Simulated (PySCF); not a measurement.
# methyldichloroborane (CH3BCl2): electronic excitations at several levels of theory, part 2 of 2

PySCF 2.14.0. Atoms count from 0. Earlier steps stand in the parts before.

## 10. Ultraviolet spectrum: PBE0/def2-TZVPD

Job settings and geometry (Å):

```
{"job": {"kind": "uv", "xc": "PBE0", "basis": "def2-TZVPD"}, "charge": 0, "multiplicity": 1}
C     -0.505217    -0.170785     0.123826
B      1.047260    -0.141683     0.004131
Cl     1.946141     1.359574    -0.105797
Cl     1.964726    -1.639602    -0.033728
H     -0.959194     0.827726     0.157184
H     -0.799266    -0.734375     1.024780
H     -0.926612    -0.729076    -0.729316
```

Level: TDDFT PBE0/def2-TZVPD, vertical, gas phase, core orbitals frozen in the response.

Output:

```text
coarse grid: 7280 points
cycle   1  E = -984.8930103652  dE =  3.003e-01  |g| = 3.392e-01  |ddm| = 2.065e+00
cycle   2  E = -984.8930588910  dE = -4.853e-05  |g| = 3.524e-01  |ddm| = 6.461e-01
cycle   3  E = -984.9225151025  dE = -2.946e-02  |g| = 4.016e-02  |ddm| = 2.723e-01
cycle   4  E = -984.9227895704  dE = -2.745e-04  |g| = 2.251e-02  |ddm| = 4.491e-02
cycle   5  E = -984.9229229732  dE = -1.334e-04  |g| = 4.087e-03  |ddm| = 1.785e-02
cycle   6  E = -984.9229271077  dE = -4.134e-06  |g| = 1.444e-03  |ddm| = 4.672e-03
final grid: 62024 points
cycle   7  E = -984.9197198662  dE = -2.967e-05  |g| = 6.047e-03  |ddm| = 1.217e-01
cycle   8  E = -984.9197163607  dE =  3.505e-06  |g| = 6.931e-03  |ddm| = 9.013e-03
cycle   9  E = -984.9197284284  dE = -1.207e-05  |g| = 7.979e-04  |ddm| = 5.111e-03
cycle  10  E = -984.9197285477  dE = -1.193e-07  |g| = 2.328e-04  |ddm| = 7.388e-04
cycle  11  E = -984.9197285616  dE = -1.398e-08  |g| = 3.934e-05  |ddm| = 1.944e-04
cycle  12  E = -984.9197285620  dE = -3.949e-10  |g| = 8.914e-06  |ddm| = 4.552e-05
converged SCF energy = -984.9197285620

Static polarisability (au): isotropic 55.220, principal 42.938 58.034 64.686

Singlet excitations
state   eV       nm        f      main configurations
  1   5.9565    208.1   0.00002   H->L 1.00
  2   6.0785    204.0   0.00039   H-1->L 0.99
  3   7.0299    176.4   0.12842   H-2->L 0.95
  4   7.8559    157.8   0.04532   H-3->L 0.53, H->L+1 0.39
  5   7.8599    157.7   0.04877   H->L+1 0.58, H-3->L 0.35
  6   8.0185    154.6   0.00118   H-4->L 0.98
  7   8.0564    153.9   0.16833   H-1->L+1 0.90
  8   8.3411    148.6   0.00002   H-2->L+1 0.97
  9   8.4795    146.2   0.00100   H-5->L 0.98
 10   8.8854    139.5   0.01219   H->L+2 0.64, H-1->L+2 0.11, H-1->L+3 0.09

Triplet excitations (Tamm-Dancoff, eV): 5.6993 5.7738 6.0392 6.7258
```

It took 14 s on 1 thread of Arm Neoverse V1, shared host; peak memory 0.8 GiB.

This run: HOMO -8.98 eV, LUMO -1.33 eV; lowest singlet 5.96 eV.

## 11. Ultraviolet spectrum: PBE0/6-31+G*

The job, as its differences from that of step 10:

```diff
@@ -1,2 +1,2 @@
-{"job": {"kind": "uv", "xc": "PBE0", "basis": "def2-TZVPD"}, "charge": 0, "multiplicity": 1}
+{"job": {"kind": "uv", "xc": "PBE0", "basis": "6-31+G*"}, "charge": 0, "multiplicity": 1}
 C     -0.505217    -0.170785     0.123826
```

Level: TDDFT PBE0/6-31+G*, vertical, gas phase, core orbitals frozen in the response.

Output:

```text
coarse grid: 7280 points
cycle   1  E = -984.8364447823  dE =  3.224e-01  |g| = 3.378e-01  |ddm| = 2.417e+00
cycle   2  E = -984.8354786410  dE =  9.661e-04  |g| = 3.519e-01  |ddm| = 7.024e-01
cycle   3  E = -984.8681644356  dE = -3.269e-02  |g| = 3.411e-02  |ddm| = 3.840e-01
cycle   4  E = -984.8684690657  dE = -3.046e-04  |g| = 1.186e-02  |ddm| = 6.255e-02
cycle   5  E = -984.8685061834  dE = -3.712e-05  |g| = 3.816e-03  |ddm| = 2.049e-02
cycle   6  E = -984.8685104613  dE = -4.278e-06  |g| = 2.124e-04  |ddm| = 5.022e-03
final grid: 62024 points
cycle   7  E = -984.8319538451  dE = -8.973e-06  |g| = 4.967e-03  |ddm| = 1.715e-02
cycle   8  E = -984.8319517241  dE =  2.121e-06  |g| = 5.781e-03  |ddm| = 9.886e-03
cycle   9  E = -984.8319606086  dE = -8.885e-06  |g| = 4.549e-04  |ddm| = 5.881e-03
cycle  10  E = -984.8319606663  dE = -5.765e-08  |g| = 9.675e-05  |ddm| = 7.707e-04
cycle  11  E = -984.8319606689  dE = -2.588e-09  |g| = 2.558e-05  |ddm| = 1.432e-04
cycle  12  E = -984.8319606691  dE = -2.051e-10  |g| = 4.557e-06  |ddm| = 3.675e-05
converged SCF energy = -984.8319606691

Static polarisability (au): isotropic 46.781, principal 33.298 48.443 58.602

Singlet excitations
state   eV       nm        f      main configurations
  1   6.0537    204.8   0.00004   H->L 1.00
  2   6.1685    201.0   0.00049   H-1->L 1.00
  3   7.1502    173.4   0.14146   H-2->L 0.95
  4   7.9065    156.8   0.03362   H->L+1 0.96
  5   7.9686    155.6   0.02552   H-3->L 0.72, H-1->L+1 0.24
  6   8.1250    152.6   0.23185   H-1->L+1 0.74, H-3->L 0.24
  7   8.1477    152.2   0.00158   H-4->L 0.98
  8   8.3874    147.8   0.00002   H-2->L+1 0.96
  9   8.5840    144.4   0.00095   H-5->L 0.98
 10   8.9240    138.9   0.02107   H->L+2 0.79

Triplet excitations (Tamm-Dancoff, eV): 5.7893 5.8850 6.1766 6.8370
```

Run time: 4.8 s. Hardware: 1 thread of Arm Neoverse V1, shared host; peak memory 0.43 GiB.

This run: HOMO -9.00 eV, LUMO -1.28 eV; lowest singlet 6.05 eV.

## 12. Run by run: electronic excitations

Excitations and ground-state properties, with basis size and wall time:

```
              run  lowest singlet (eV)  brightest (eV)      f  gap (eV)  α (Å³)  μ (D)  functions   time
wB97X-D/def2-SVPD                 6.23            8.63  0.155     11.42    7.96   1.55        118   33 s
LC-wPBE/def2-SVPD                 6.45            9.09  0.160     12.78    7.79   1.57        118   44 s
      PBE0/6-31G*                 6.06            7.20  0.136      7.74    6.08   1.64         70  3.5 s
    PBE0/def2-SVP                 6.12            9.63  0.137      7.79    5.86   1.41         79    4 s
   PBE0/def2-TZVP                 6.00            8.78  0.135      7.70    7.34   1.44        154  9.9 s
 PBE0/aug-cc-pVDZ                 6.00            8.03  0.215      7.68    8.04   1.51        127  7.7 s
 PBE0/aug-cc-pVTZ                 6.00            8.00  0.202      7.68    8.16   1.48        261   22 s
  PBE0/def2-TZVPD                 5.96            8.06  0.168      7.64    8.18   1.45        193   14 s
     PBE0/6-31+G*                 6.05            8.12  0.232      7.73    6.93   1.61         86  4.8 s
```

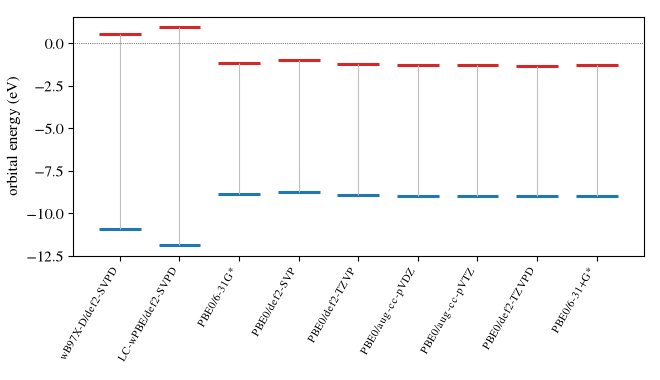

HOMO (blue) and LUMO (red) run by run.

## 13. What came out

The summary covers parts 1 to 2.

| quantity | value |
| --- | --- |
| point group | Cs |
| rotational constants (main isotopes) | 6.00, 3.15, 2.09 GHz |
| lowest singlet (wB97X-D/def2-SVPD) | 6.23 eV (199 nm), f = 0.000 |
| brightest single state of those computed | state 7, 8.63 eV, f = 0.155 |
| lowest triplet | 5.99 eV |
| vertical ionisation energy (ΔSCF) | 11.55 eV |
| range of the lowest singlet | 5.96 to 6.45 eV |

What this shows: Single values in the summary come from the first run of each kind that ended normally (wB97X-D/def2-SVPD), which need not be the best level. The optimisation took 4 steps and gained 0.067 eV; among the close pairs (by a distance rule), B1–Cl2 changed most, from 1.713 to 1.753 Å. The lowest singlet, at 6.23 eV, is HOMO→LUMO 0.99 and is dark; of the 10 states computed, the strongest absorption comes from state 7 at 8.63 eV. The lowest triplet lies 0.24 eV below the lowest singlet (triplets in Tamm-Dancoff, singlets in full TDDFT). The orbital energy would give 10.91 eV for ionisation, ΔSCF gives 11.55 eV. The lowest singlet runs from 5.96 eV (PBE0/def2-TZVPD) to 6.45 eV (LC-wPBE/def2-SVPD), while the orbital gap spans 7.64 to 12.78 eV. The lowest state need not be the same one in every run. The runs solved for a few states only, so the brightest column depends on that window.
